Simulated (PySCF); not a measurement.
# C3H10Si2: NMR shifts, electronic excitations and K edges in gas and solvents

Aim: compute the NMR shifts, electronic excitations and K edges of C3H10Si2 (`C1C[SiH2][SiH2]C1`), and see what a dielectric continuum does where one was used.

Programs: PySCF 2.14.0, with density-fitted response routines of our own. Each step states its level of theory. These are calculated values for one molecule, in the gas phase or a continuum, unless marked as measured. Atoms are numbered from 0 throughout.

## (1) Starting geometry

15 atoms, charge 0, multiplicity 1; geometry from: GFN2-xTB. The atoms were then displaced at random by about 0.01 Å, so the start is not that level's minimum.

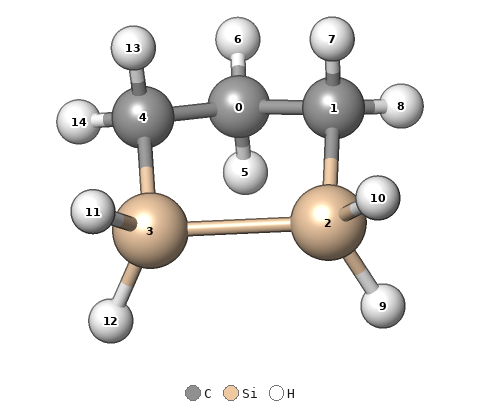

As it starts; carbon grey, silicon light orange, hydrogen white, atoms numbered; sticks join atoms by distance.

## (2) Geometry optimisation at PBE0-D3(BJ)/def2-SVP

The job: settings as JSON, then the geometry in Å.

```
{"job": {"xc": "PBE0", "basis": "def2-SVP", "d3": "d3bj", "grid": 1, "shake": 0.01, "kind": "geom"}, "charge": 0, "multiplicity": 1}
C      0.236850    -1.272690    -0.342520
C     -1.160420    -0.817550     0.171540
Si    -1.367200     1.074140    -0.083680
Si     0.965930     1.454270    -0.002360
C      1.337170    -0.408750     0.245300
H      0.231440    -1.139620    -1.438270
H      0.392970    -2.307530    -0.120900
H     -1.206610    -1.047500     1.232070
H     -1.937350    -1.382210    -0.305960
H     -2.023080     1.333530    -1.344980
H     -2.221980     1.630040     0.979910
H      1.510170     2.245480     1.103000
H      1.540790     1.939100    -1.244480
H      1.396910    -0.616690     1.330690
H      2.289080    -0.701390    -0.186610
```

The run is started by

```bash
$ OMP_NUM_THREADS=1 python probes_run.py task.json out
```

One launch serves the whole session: the jobs run in the order shown.

The program printed:

```text
step   0  E = -698.67150698  max force = 0.032448
step   1  E = -698.67726475  max force = 0.006426
step   2  E = -698.67742398  max force = 0.001117
step   3  E = -698.67743498  max force = 0.000223
optimisation converged
```

Run time: 25 s. Hardware: 1 thread of Intel Xeon 6975P-C, shared host; peak memory 0.52 GiB.

Step by step:

```tsv
step	energy from step 0 (eV)	largest force component (eV/Å)
0	0.0000	1.6685
1	-0.1567	0.3304
2	-0.1610	0.0574
3	-0.1613	0.0115
```

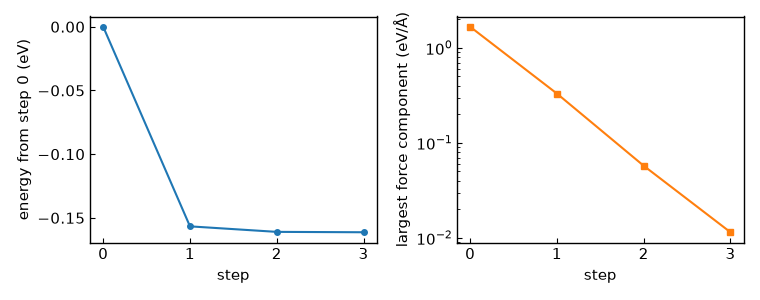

Energy and largest force along the relaxation.

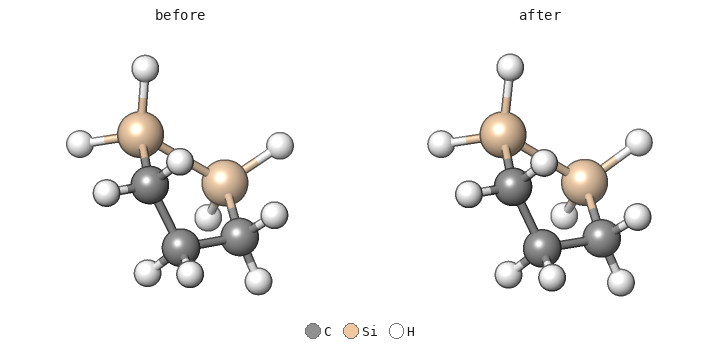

The geometry before (left) and after (right).

Distances of close pairs at the start and the end, largest changes first:

```tsv
bond	before (Å)	after (Å)	change (Å)
Si2–H9	1.445	1.497	+0.052
Si3–H12	1.452	1.497	+0.045
C0–H6	1.070	1.103	+0.034
Si3–H11	1.464	1.496	+0.031
C1–H8	1.073	1.101	+0.029
Si2–H10	1.473	1.495	+0.022
C0–C1	1.557	1.536	-0.021
Si2–Si3	2.365	2.346	-0.019
```

The next job starts from the end point, and lists it.

```tsv
at the end point	value
point group (found at 0.08 Å tolerance)	Cs
rotational constants (GHz, main isotopes)	3.584, 3.229, 1.878
dipole moment (D)	1.11
```

## (3) Nuclear shieldings: PBE0/pcSseg-1 in acetone

The job: settings as JSON, then the geometry in Å.

```
{"job": {"kind": "nmr", "xc": "PBE0", "basis": "pcSseg-1", "solvent": "acetone", "pop": true}, "charge": 0, "multiplicity": 1}
C      0.334018    -1.147565    -0.345552
C     -1.042360    -0.756485     0.213109
Si    -1.295845     1.122365    -0.012456
Si     1.008579     1.562157     0.004080
C      1.459462    -0.278590     0.235608
H      0.323654    -1.043597    -1.446071
H      0.536100    -2.214349    -0.148840
H     -1.081936    -0.975801     1.294796
H     -1.850080    -1.340344    -0.255455
H     -1.949642     1.434642    -1.322522
H     -2.109686     1.737627     1.080779
H      1.523646     2.429161     1.108497
H      1.524602     2.098183    -1.294872
H      1.552510    -0.466732     1.320076
H      2.434945    -0.526851    -0.211483
```

With the program's defaults for keys left out, this is: GIAO PBE0/pcSseg-1 NMR shielding, non-relativistic, IEF-PCM acetone.

The program printed:

```text
coarse grid: 12712 points
cycle   1  E = -698.8303590680  dE =  1.590e-01  |g| = 3.609e-01  |ddm| = 3.335e+00
cycle   2  E = -698.8110067863  dE =  1.935e-02  |g| = 4.486e-01  |ddm| = 7.352e-01
cycle   3  E = -698.8655292961  dE = -5.452e-02  |g| = 2.874e-02  |ddm| = 4.398e-01
cycle   4  E = -698.8657173973  dE = -1.881e-04  |g| = 9.465e-03  |ddm| = 3.805e-02
cycle   5  E = -698.8657374549  dE = -2.006e-05  |g| = 2.899e-03  |ddm| = 1.268e-02
cycle   6  E = -698.8657396827  dE = -2.228e-06  |g| = 5.116e-04  |ddm| = 2.893e-03
final grid: 111200 points
cycle   7  E = -698.8949431152  dE = -2.002e-05  |g| = 6.321e-03  |ddm| = 1.925e-02
cycle   8  E = -698.8949354378  dE =  7.677e-06  |g| = 8.253e-03  |ddm| = 1.309e-02
cycle   9  E = -698.8949536377  dE = -1.820e-05  |g| = 2.912e-04  |ddm| = 7.487e-03
cycle  10  E = -698.8949536514  dE = -1.376e-08  |g| = 3.985e-05  |ddm| = 3.170e-04
cycle  11  E = -698.8949536518  dE = -3.735e-10  |g| = 1.404e-05  |ddm| = 6.834e-05
converged SCF energy = -698.8949536518

GIAO shielding tensors (ppm)
atom      isotropic    diamagn.    paramagn.     s11        s22        s33       span
  0 C      157.436     247.264     -89.828    138.038    163.616    170.655     32.617
  1 C      172.968     251.966     -78.998    158.477    166.560    193.866     35.389
  2 Si     417.161     879.984    -462.823    385.967    395.148    470.368     84.401
  3 Si     417.240     879.955    -462.715    386.597    395.014    470.109     83.512
  4 C      172.832     251.879     -79.047    158.362    166.445    193.689     35.327
  5 H       30.237      31.234      -0.997     25.605     28.081     37.025     11.420
  6 H       28.950      29.912      -0.961     22.656     27.350     36.846     14.190
  7 H       30.744      30.950      -0.207     25.733     28.198     38.300     12.567
  8 H       29.820      29.854      -0.034     24.310     27.331     37.819     13.509
  9 H       27.642      28.774      -1.133     24.275     24.949     33.700      9.425
 10 H       27.514      28.577      -1.063     24.171     24.865     33.505      9.334
 11 H       27.519      28.536      -1.017     24.176     24.874     33.506      9.330
 12 H       27.646      28.732      -1.086     24.283     24.945     33.708      9.425
 13 H       30.749      30.776      -0.027     25.755     28.209     38.282     12.527
 14 H       29.814      29.494       0.320     24.301     27.325     37.816     13.515
```

Run time: 16 s. Hardware: 1 thread of Intel Xeon 6975P-C, shared host; peak memory 0.85 GiB.

The references, computed at this level on geometries of the same kind, shield at (ppm): ¹H TMS 31.24, ¹³C TMS 185.4, ²⁹Si TMS 351.8. Their shielding less the atom's gives the shift. The references are single molecules in the same continuum. Atoms listed in one row are averaged.

```tsv
atoms	environment	σ (ppm)	δ (ppm)
C0	sp3 CH2 in a ring	157.4	28.0
C1, C4	sp3 CH2 bonded to Si	172.9	12.5
H9, H10, H11, H12	hydrogen on a silicon bonded to C, Si, in a 5-membered ring	27.58	3.66
H5, H6	hydrogen on an sp3 CH2 in a ring	29.59	1.65
H7, H8, H13, H14	hydrogen on an sp3 CH2 bonded to Si	30.28	0.96
Si2, Si3	silicon bonded to C, Si, 2 H, in a 5-membered ring	417.2	-65.4
```

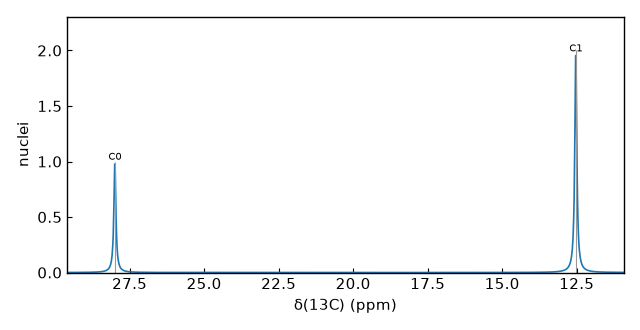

¹³C lines at the computed shifts, without couplings. Lines are broadened to a width of 0.08 ppm (Lorentzian).

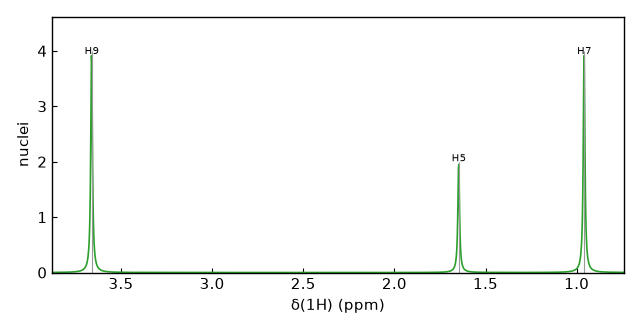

¹H lines at the computed shifts, without couplings. Lines are broadened to a width of 0.01 ppm (Lorentzian).

The run also stored atomic charges by several schemes (e):

```tsv
atoms	Mulliken	IAO	Hirshfeld	ESP fit
C0	-0.26	-0.24	-0.06	-0.03
C1, C4	-0.51	-0.52	-0.15	-0.15
Si2, Si3	0.32	0.42	0.23	0.19
```

Mulliken charges:

C0 -0.26; C1 -0.51; Si2 0.32; Si3 0.32; C4 -0.51; H5 0.14; H6 0.14; H7 0.15; H8 0.16; H9 -0.06; H10 -0.06; H11 -0.07; H12 -0.06; H13 0.15; H14 0.16

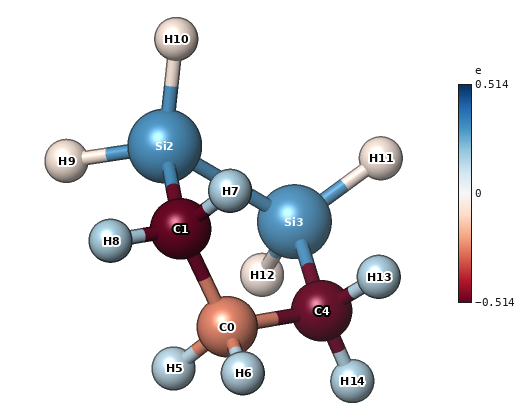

Mulliken charges, as colours on the atoms.

Mayer bond orders: C0–C1 1.02, C1–Si2 0.91, Si2–Si3 0.92, Si3–C4 0.92, C4–C0 1.02.

Ring of atoms C0, C1, Si2, Si3, C4: NICS(0) -4.5, NICS(1) -4.0, NICS(1)zz -2.1 ppm (means of both faces).

## (4) Nuclear shieldings: PBE0/pcSseg-1 in chloroform

Same as in step 3 but for these lines:

```diff
@@ -1,2 +1,2 @@
-{"job": {"kind": "nmr", "xc": "PBE0", "basis": "pcSseg-1", "solvent": "acetone", "pop": true}, "charge": 0, "multiplicity": 1}
+{"job": {"kind": "nmr", "xc": "PBE0", "basis": "pcSseg-1", "solvent": "chloroform", "pop": false}, "charge": 0, "multiplicity": 1}
 C      0.334018    -1.147565    -0.345552
```

Method: GIAO PBE0/pcSseg-1 NMR shielding, non-relativistic, IEF-PCM chloroform.

The program printed:

```text
coarse grid: 12712 points
cycle   1  E = -698.8299528789  dE =  1.593e-01  |g| = 3.619e-01  |ddm| = 3.335e+00
cycle   2  E = -698.8095746552  dE =  2.038e-02  |g| = 4.527e-01  |ddm| = 7.397e-01
cycle   3  E = -698.8652069760  dE = -5.563e-02  |g| = 2.999e-02  |ddm| = 4.500e-01
cycle   4  E = -698.8654144981  dE = -2.075e-04  |g| = 9.845e-03  |ddm| = 4.011e-02
cycle   5  E = -698.8654364721  dE = -2.197e-05  |g| = 2.986e-03  |ddm| = 1.310e-02
cycle   6  E = -698.8654388579  dE = -2.386e-06  |g| = 5.225e-04  |ddm| = 3.004e-03
final grid: 111200 points
cycle   7  E = -698.8946445824  dE = -1.995e-05  |g| = 6.348e-03  |ddm| = 1.924e-02
cycle   8  E = -698.8946365132  dE =  8.069e-06  |g| = 8.350e-03  |ddm| = 1.327e-02
cycle   9  E = -698.8946551816  dE = -1.867e-05  |g| = 3.012e-04  |ddm| = 7.680e-03
cycle  10  E = -698.8946551972  dE = -1.562e-08  |g| = 4.145e-05  |ddm| = 3.426e-04
cycle  11  E = -698.8946551976  dE = -3.936e-10  |g| = 1.666e-05  |ddm| = 7.200e-05
converged SCF energy = -698.8946551976

GIAO shielding tensors (ppm)
atom      isotropic    diamagn.    paramagn.     s11        s22        s33       span
  0 C      157.318     247.221     -89.904    137.996    163.431    170.527     32.531
  1 C      172.886     251.947     -79.061    158.433    166.463    193.761     35.329
  2 Si     417.357     879.978    -462.621    386.231    395.454    470.386     84.154
  3 Si     417.432     879.949    -462.517    386.848    395.320    470.128     83.279
  4 C      172.748     251.861     -79.114    158.313    166.350    193.580     35.267
  5 H       30.257      31.250      -0.993     25.629     28.103     37.039     11.411
  6 H       28.957      29.924      -0.967     22.670     27.358     36.842     14.173
  7 H       30.786      30.992      -0.206     25.786     28.249     38.324     12.539
  8 H       29.838      29.881      -0.043     24.346     27.349     37.820     13.474
  9 H       27.612      28.731      -1.119     24.238     24.916     33.682      9.443
 10 H       27.493      28.544      -1.051     24.145     24.843     33.491      9.346
 11 H       27.497      28.502      -1.005     24.150     24.850     33.491      9.341
 12 H       27.616      28.688      -1.073     24.246     24.912     33.689      9.443
 13 H       30.792      30.818      -0.026     25.808     28.261     38.306     12.498
 14 H       29.832      29.521       0.310     24.336     27.343     37.816     13.480
```

It took 12 s on 1 thread of Intel Xeon 6975P-C, shared host; peak memory 0.85 GiB.

Key values: δ C0 27.8, C1 12.3, Si2 -65.5, H9 3.69, H5 1.64 ppm (means over like atoms).

## (5) TDDFT and polarisability: PBE0/def2-SVPD

Same as in step 4 but for these lines:

```diff
@@ -1,2 +1,2 @@
-{"job": {"kind": "nmr", "xc": "PBE0", "basis": "pcSseg-1", "solvent": "chloroform", "pop": false}, "charge": 0, "multiplicity": 1}
+{"job": {"kind": "uv", "xc": "PBE0", "basis": "def2-SVPD", "dynamic": true, "nstates": 6, "ntriplets": 0}, "charge": 0, "multiplicity": 1}
 C      0.334018    -1.147565    -0.345552
```

Level: TDDFT PBE0/def2-SVPD, vertical, gas phase, core orbitals frozen in the response.

The program printed:

```text
coarse grid: 12712 points
cycle   1  E = -698.5503967517  dE =  1.261e-01  |g| = 3.484e-01  |ddm| = 4.482e+00
cycle   2  E = -698.5275041699  dE =  2.289e-02  |g| = 4.486e-01  |ddm| = 1.014e+00
cycle   3  E = -698.5840983880  dE = -5.659e-02  |g| = 3.327e-02  |ddm| = 5.557e-01
cycle   4  E = -698.5844217983  dE = -3.234e-04  |g| = 1.198e-02  |ddm| = 8.976e-02
cycle   5  E = -698.5844624395  dE = -4.064e-05  |g| = 3.111e-03  |ddm| = 2.739e-02
cycle   6  E = -698.5844653268  dE = -2.887e-06  |g| = 5.447e-04  |ddm| = 5.530e-03
final grid: 111200 points
cycle   7  E = -698.6741448507  dE = -2.131e-05  |g| = 6.308e-03  |ddm| = 7.957e-02
cycle   8  E = -698.6741350007  dE =  9.850e-06  |g| = 8.644e-03  |ddm| = 1.723e-02
cycle   9  E = -698.6741557979  dE = -2.080e-05  |g| = 3.040e-04  |ddm| = 1.023e-02
cycle  10  E = -698.6741558281  dE = -3.018e-08  |g| = 7.690e-05  |ddm| = 1.016e-03
cycle  11  E = -698.6741558299  dE = -1.756e-09  |g| = 2.881e-05  |ddm| = 2.382e-04
cycle  12  E = -698.6741558302  dE = -2.914e-10  |g| = 2.948e-06  |ddm| = 6.099e-05
converged SCF energy = -698.6741558302

Static polarisability (au): isotropic 92.039, principal 78.669 96.755 100.692

Singlet excitations
state   eV       nm        f      main configurations
  1   6.3413    195.5   0.03135   H->L 0.78, H->L+1 0.19
  2   6.4503    192.2   0.03302   H->L+1 0.78, H->L 0.18
  3   7.0977    174.7   0.21089   H->L+2 0.95
  4   7.1790    172.7   0.02425   H->L+3 0.95
  5   7.5111    165.1   0.01943   H-1->L 0.82, H->L+4 0.12
  6   7.6464    162.1   0.01360   H-2->L 0.73, H-2->L+1 0.17
```

Wall time 26 s (1 thread of Intel Xeon 6975P-C, shared host); peak memory 0.83 GiB.

The orbitals next to the gap, with their largest atomic shares:

```tsv
orbital	eV	atoms
HOMO−3	-9.13	Si3 20 %, Si2 20 %, H11 15 %
HOMO−2	-8.78	C1 19 %, C4 19 %, Si3 15 %
HOMO−1	-8.61	C0 18 %, Si3 16 %, Si2 16 %
HOMO	-7.42	Si3 29 %, Si2 29 %, C4 11 %
LUMO	0.10	Si3 19 %, Si2 19 %, C4 9 %
LUMO+1	0.31	Si3 27 %, Si2 27 %, H12 8 %
LUMO+2	0.58	Si2 25 %, Si3 25 %, H11 8 %
```

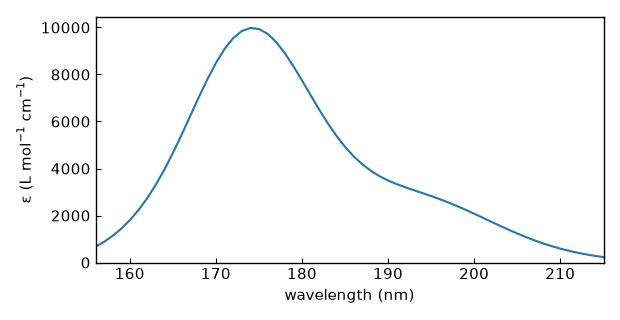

Absorption spectrum: each of the 6 states is a Gaussian band of 0.4 eV half-width at 1/e. Beyond the last state computed it falls off for lack of states.

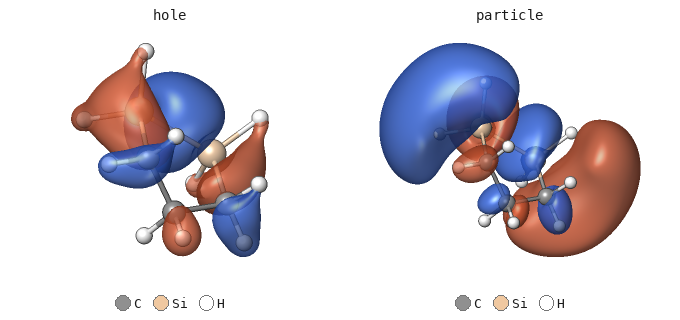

Leading natural transition orbitals of singlet state 3: the electron leaves the hole (left) for the particle orbital (right).

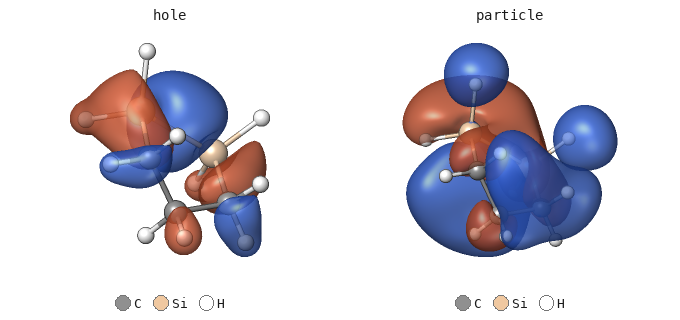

Leading natural transition orbitals of singlet state 1: the electron leaves the hole (left) for the particle orbital (right).

Ground-state properties from the same run:

```tsv
property	computed
dipole moment (D)	1.15
polarisability (Å³)	13.64
HOMO–LUMO gap (eV)	7.53
−ε(HOMO) (eV)	7.42
C6 with itself (au)	2998
```

The fields below are evaluated on a grid from the run's orbitals.

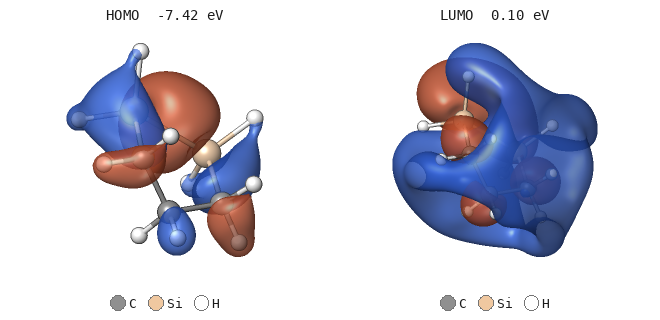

PBE0/def2-SVPD orbitals near the gap, drawn at the value that encloses 70 % of each; the two colours are the two signs.

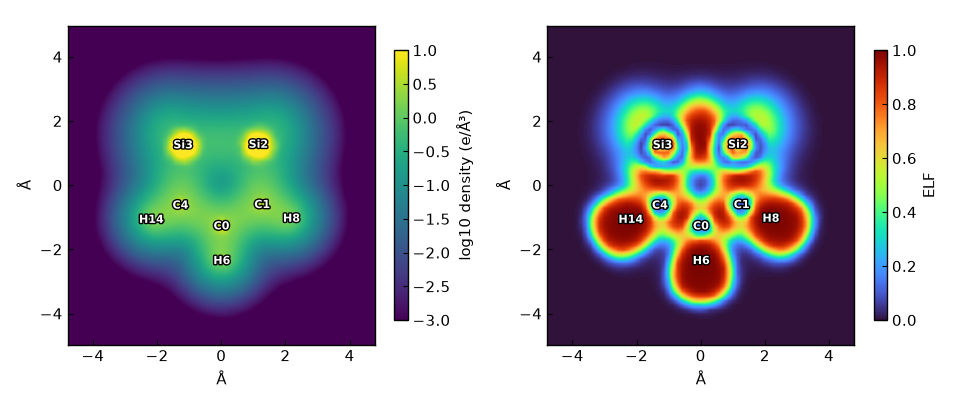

Density (left) and ELF (right) in a plane through or near 8 of the atoms.

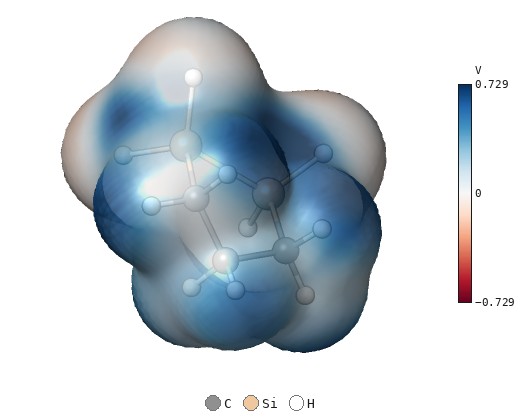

Electrostatic potential on the surface of density 0.002 e/bohr³; red is low, blue high. It runs from -0.15 to 0.73 V.

## (6) Ultraviolet spectrum: PBE0/def2-SVPD in acetone

Same as in step 5 but for these lines:

```diff
@@ -1,2 +1,2 @@
-{"job": {"kind": "uv", "xc": "PBE0", "basis": "def2-SVPD", "dynamic": true, "nstates": 6, "ntriplets": 0}, "charge": 0, "multiplicity": 1}
+{"job": {"kind": "uv", "xc": "PBE0", "basis": "def2-SVPD", "solvent": "acetone", "nstates": 6, "ntriplets": 0}, "charge": 0, "multiplicity": 1}
 C      0.334018    -1.147565    -0.345552
```

Level: TDDFT PBE0/def2-SVPD, vertical, IEF-PCM acetone (non-equilibrium linear response), core orbitals frozen in the response.

The program printed:

```text
coarse grid: 12712 points
cycle   1  E = -698.5523769915  dE =  1.246e-01  |g| = 3.440e-01  |ddm| = 4.485e+00
cycle   2  E = -698.5337913897  dE =  1.859e-02  |g| = 4.303e-01  |ddm| = 1.040e+00
cycle   3  E = -698.5856253759  dE = -5.183e-02  |g| = 2.680e-02  |ddm| = 5.412e-01
cycle   4  E = -698.5858104601  dE = -1.851e-04  |g| = 1.044e-02  |ddm| = 7.543e-02
cycle   5  E = -698.5858405707  dE = -3.011e-05  |g| = 2.448e-03  |ddm| = 2.462e-02
cycle   6  E = -698.5858422079  dE = -1.637e-06  |g| = 5.620e-04  |ddm| = 4.617e-03
final grid: 111200 points
cycle   7  E = -698.6755123503  dE = -2.198e-05  |g| = 6.096e-03  |ddm| = 7.942e-02
cycle   8  E = -698.6755047119  dE =  7.638e-06  |g| = 8.065e-03  |ddm| = 1.678e-02
cycle   9  E = -698.6755226070  dE = -1.790e-05  |g| = 2.241e-04  |ddm| = 9.614e-03
cycle  10  E = -698.6755226215  dE = -1.455e-08  |g| = 6.762e-05  |ddm| = 8.245e-04
cycle  11  E = -698.6755226229  dE = -1.392e-09  |g| = 2.117e-05  |ddm| = 2.239e-04
cycle  12  E = -698.6755226231  dE = -1.553e-10  |g| = 2.680e-06  |ddm| = 4.753e-05
converged SCF energy = -698.6755226231

Static polarisability (au): isotropic 128.869, principal 113.529 134.097 138.981

Singlet excitations
state   eV       nm        f      main configurations
  1   6.3271    196.0   0.04004   H->L 0.71, H->L+1 0.26
  2   6.4329    192.7   0.05599   H->L+1 0.71, H->L 0.25
  3   7.0031    177.0   0.32558   H->L+2 0.97
  4   7.0982    174.7   0.03882   H->L+3 0.97
  5   7.4945    165.4   0.03150   H-1->L 0.86, H->L+4 0.09
  6   7.6225    162.7   0.01163   H-2->L 0.66, H-2->L+1 0.25
```

Run time: 19 s. Hardware: 1 thread of Intel Xeon 6975P-C, shared host; peak memory 0.88 GiB.

Key values: HOMO -7.32 eV, LUMO 0.24 eV; lowest singlet 6.33 eV.

(Continued in part 2 of 2.)
